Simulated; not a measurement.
## Run report: InP, single-point calculation

The run: single-point calculation of InP (Fm-3m, 2 atoms in the cell). Method and program: DFT, PBE, PAW with the program's default frozen-core files, scalar-relativistic, no spin polarisation.

Its volume is 0.78 times that of the source entry. It belongs to a series of runs on one base structure; here: volume scaled by 0.78, to set the pressure. Figures and captions count atoms from 1; the log counts them from 0 in places.

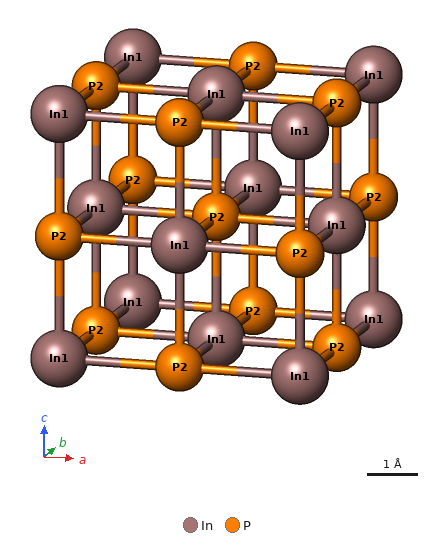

*The structure (ball-and-stick view of the cell 4 times as large as that of the calculation, set on its symmetry axes, seen slightly off an axis; atoms are numbered from 1 in the order of the input).*

Results in brief:

```tsv
quantity	value
outcome	converged
space group (tolerance 0.01 Å)	Fm-3m (225)
electrons treated	18
free energy	−6352.7717 eV
Fermi energy	13.245 eV
pressure	33.04 GPa
largest force (length of the vector)	under 0.001 eV/Å
hardware	1 thread of Intel Xeon (Sapphire Rapids), 64 GiB of memory available, shared host
wall time	2.6 s
peak memory	0.39 GiB
```

Remarks:

The cell is under a pressure of 33 GPa at this level, so it is not at its equilibrium volume.

Input:
```yaml
crystal:
  lattice:
    - [0.0, 2.5503129137, 2.5503129137]
    - [2.5503129137, 0.0, 2.5503129137]
    - [2.5503129137, 2.5503129137, 0.0]
  atoms:
    - { symbol: In, position: [0.0, 0.0, 0.0] }
    - { symbol: P, position: [0.5, 0.5, 0.5] }
kpoints:
  mp_grid: { grid: [14, 14, 14] }
scf:
  occupations: { method: fermi_dirac, width: 0.1 }
hamiltonian:
  xc: pbe
  pseudopotentials: { kind: paw }
output:
  forces: true
  stress: true
  eigenvalues: true
  write_density: true
  write_potential: true
  elf: true
  volumetric_format: npy
```

Run as:
```bash
dft run input.yaml --threads 1 --pin off --max-ram 3584MiB --backend cpu --events-out ev --progress --plain --runs-dir out
```

The program's output:
```
Engine: dft, x86_64-unknown-linux-gnu
Pseudopotentials: kind: paw
Pseudopotential: In, paw, valence charge 13, recommended cutoff 420 eV (normal), In.paw
Pseudopotential: P, paw, valence charge 5, recommended cutoff 420 eV (normal), P.paw
Functional definition: PBE
  parameter kappa = 0.804
  parameter beta = 0.06672455060314922
  exchange = pbe_x(kappa = kappa, mu = beta*pi^2/3)
  correlation = pbe_c(beta = beta)
Crystal: 2 atoms, lattice volume = 33.175 Å³
Basis set: ecut = 420 eV, 645 PW (Γ), exchange–correlation on 50×50×50 points (8 copies of the dense FFT grid, shifted against one another)
Bands: 13, of which v1, the nominal top of the filled ones, is band 9 counted from 1 (8 counted from 0)
Symmetry: 48 space group operations
Space group: Fm-3m (ITA 225), of the structure as read, at distance tolerance 3.2e-5 Å
k-points: 104 of 2744
Non-local potential: In, projectors of the file, l = 0: 2, l = 1: 2, l = 2: 2, l = 3: 2
Non-local potential: P, projectors of the file, l = 0: 2, l = 1: 2, l = 2: 2
PAW form: soft (Blöchl's): semilocal exchange-correlation on the pseudo side does not see the compensation charge
PAW one-centre angular grid: In, 590 points (default); XC on 64 Gauss nodes
PAW one-centre angular grid: P, 110 points (default); XC on 64 Gauss nodes
Initial density: superposition of atomic densities (neutral atoms: chi_scale 0, normalization atom), corrected by the library's trained network
Initial wavefunctions: pseudopotential atomic-orbital guess
Functional: x = pbe(κ = 0.804, μ = 0.2195149727645171), c = pbe(β = 0.06672455060314922)
SCF iter   1: F=—  HF=-6352.773913 eV  |F-HF|=—  |Δ(HF+E_count)|=         —  Δρ=2.65e-3  dr2=3.89e-3  ethr=1.77e-3  ⟨swp⟩=6.3  Hψ=8945  notcnv=0
preconditioner: auto → Kerker (q_TF=auto, 2.464 Å⁻¹)  [metal: Δε(μ)=0.058 eV  Ē_g=15.993 eV  σ=0.100 eV  W_gap=0.14  n_scr=14 (ndim 8)  ℏωp=27.4 eV  f_vac=0.000  D(μ)=0.80/eV (n_scr^D=0)]
SCF iter   2: F=—  HF=-6352.772119 eV  |F-HF|=—  |Δ(HF+E_count)|=   1.79e-3  Δρ=2.00e-3  dr2=1.45e-3  ethr=2.16e-5  ⟨swp⟩=2.2  Hψ=2819  notcnv=0
SCF iter   3: F=—  HF=-6352.771697 eV  |F-HF|=—  |Δ(HF+E_count)|=   4.22e-4  Δρ=6.03e-4  dr2=1.33e-4  ethr=8.04e-6  ⟨swp⟩=2.7  Hψ=2411  notcnv=0
SCF iter   4: F=—  HF=-6352.771666 eV  |F-HF|=—  |Δ(HF+E_count)|=   3.08e-5  Δρ=3.82e-4  dr2=2.70e-5  ethr=7.39e-7  ⟨swp⟩=2.2  Hψ=1703  notcnv=0
SCF iter   5: F=—  HF=-6352.771663 eV  |F-HF|=—  |Δ(HF+E_count)|=   2.85e-6  Δρ=6.19e-5  dr2=1.19e-6  ethr=1.50e-7  ⟨swp⟩=2.0  Hψ=2162  notcnv=0
SCF iter   6: F=—  HF=-6352.771663 eV  |F-HF|=—  |Δ(HF+E_count)|=   1.41e-7  Δρ=2.82e-5  dr2=2.25e-7  ethr=6.64e-9  ⟨swp⟩=2.8  Hψ=2307  notcnv=0
SCF iter   7: F=-6352.771663 eV  HF=-6352.771663 eV  |F-HF|=2.28e-8  |Δ(HF+E_count)|=   5.13e-8  Δρ=9.88e-6  dr2=2.57e-8  ethr=5.56e-10  ⟨swp⟩=9.5  Hψ=9416  notcnv=0
SCF 1 converged in 7 iterations: F = -6352.771663 eV  dr2 = 2.57e-8
  greatest PAW one-centre occupation: 0.981 electrons in one spin orbital (limit 2), on the In atom at site 0 (counted from 0), in its partial waves of l = 2
SCF converged after 7 iterations
Free energy (F): -6352.771663 eV
Harris-Foulkes:  -6352.771663 eV  (|F-HF|=2.28e-8)
Internal energy: -6352.745608 eV  (E = F + TS)
E sigma→0 (E₀):  -6352.758636 eV
Entropy (-TS):   -0.026055 eV (-13.028 meV/atom)
Fermi energy:    13.245309 eV
--- Per-component energies (eV) ---
  E_band       = 47.446492
  E_kinetic    = 322.053181
  E_local      = -1032.779418  (includes V_loc(G=0)·N_el)
  E_nonlocal   = 403.151966
  E_hartree    = 416.247339
  E_xc         = -280.476280
  E_vxc        = -165.128659  (∫ρ·V_xc dr)
  E_paw        = -4725.446022  (= ΣΔE_a)
  E_vpaw       = -312.351751  (= ΣTr[D̂ρ^β])
  E_aug_tail   = 0.000029  (compensation charges beyond the density's cutoff)
  E_ewald      = -1455.496403
  E_smearing   = -0.026055  (= −TS)
  E_closure    = -0.000000  (closes the sum)
  Σ components = -6352.771663   (vs F -6352.771663, Δ=0.00e0)
--- Forces (eV/Å), atoms counted from 1 ---
  atom   1  In    -0.00000000     0.00000000     0.00000000
  atom   2  P      0.00000000    -0.00000000    -0.00000000
  max |Σ_I F_I| component: 4.01e-30 eV/Å
--- Stress (GPa, compression-positive) ---
       33.041033      -0.000000       0.000000
        0.000000      33.041033      -0.000000
        0.000000       0.000000      33.041033
  P = ⅓ Tr σ = 33.0410 GPa (330.410 kbar)
--- Band table (eV; the first three rows and the last of 104) ---
  k-point 0: bands = ["-1.4810", "-1.4810", "-1.4428", "-1.4428", "-1.4428", "-0.9328", "12.6972", "12.6972", "12.6972", "16.0496", "20.3109", "20.3109", "20.3109"]
  k-point 1: bands = ["-1.4866", "-1.4866", "-1.4445", "-1.4357", "-1.4357", "-0.8499", "12.0844", "12.7171", "12.7171", "16.5181", "19.8409", "20.3341", "20.3341"]
  k-point 2: bands = ["-1.5059", "-1.5059", "-1.4521", "-1.4118", "-1.4118", "-0.6003", "10.8144", "12.7785", "12.7785", "17.1476", "19.4219", "20.0113", "20.0113"]
  k-point 103: bands = ["-2.0390", "-1.4928", "-1.4456", "-1.3606", "-1.1912", "4.1690", "7.5957", "7.6715", "8.3073", "16.0438", "19.1118", "19.2496", "20.8778"]
```

File v_z.tsv:
```
# z_ang	v_es[eV]	v_tot[eV]
# format = dft-planar-average/11
# xc	pbe
# density_cutoff_ev	1680
# datasets	In=:simpson_from_first_knot:soft	P=:simpson_from_first_knot:soft
# lattice	0.000000000	2.550312914	2.550312914
# lattice	2.550312914	0.000000000	2.550312914
# lattice	2.550312914	2.550312914	0.000000000
# sites	2
# site	49	0.000000000	0.000000000	0.000000000
# site	15	2.550312914	2.550312914	2.550312914
0.000000	3.364916e0	-9.318692e0
0.144267	3.494880e0	-9.141080e0
0.288535	3.888195e0	-8.604494e0
0.432802	4.529413e0	-7.729600e0
0.577070	5.363386e0	-6.591721e0
0.721337	6.244376e0	-5.368946e0
0.865605	6.888854e0	-4.397433e0
1.009872	7.025848e0	-4.022242e0
1.154140	6.565385e0	-4.373868e0
1.298407	5.640615e0	-5.305905e0
1.442675	4.614896e0	-6.424665e0
1.586942	3.824907e0	-7.336648e0
1.731210	3.408750e0	-7.831250e0
1.875477	3.408750e0	-7.831250e0
2.019745	3.824907e0	-7.336648e0
2.164012	4.614896e0	-6.424665e0
2.308280	5.640615e0	-5.305905e0
2.452547	6.565385e0	-4.373868e0
2.596815	7.025848e0	-4.022242e0
2.741082	6.888854e0	-4.397433e0
2.885350	6.244376e0	-5.368946e0
3.029617	5.363386e0	-6.591721e0
3.173885	4.529413e0	-7.729600e0
3.318152	3.888195e0	-8.604494e0
3.462420	3.494880e0	-9.141080e0
```

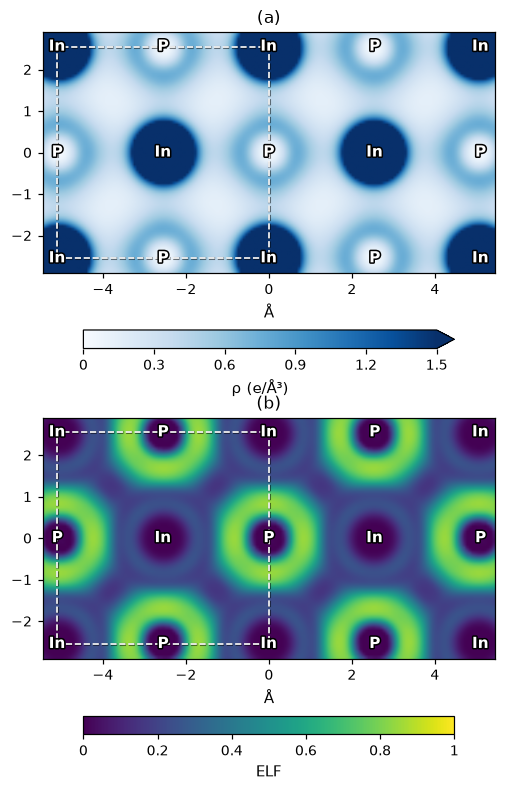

*(a) valence electron density; (b) electron localisation function on the (100) plane of the conventional cell.*

Atoms in the plane: In and P. In–P (2.55 Å): ρ is about 0.42 e/Å³ halfway; the ELF is about 0.45 at the midpoint. Away from the nuclei the density in this plane falls to 0.14 e/Å³ at its lowest. In a PAW calculation such maps are meaningful between the atoms, not at the nuclei.
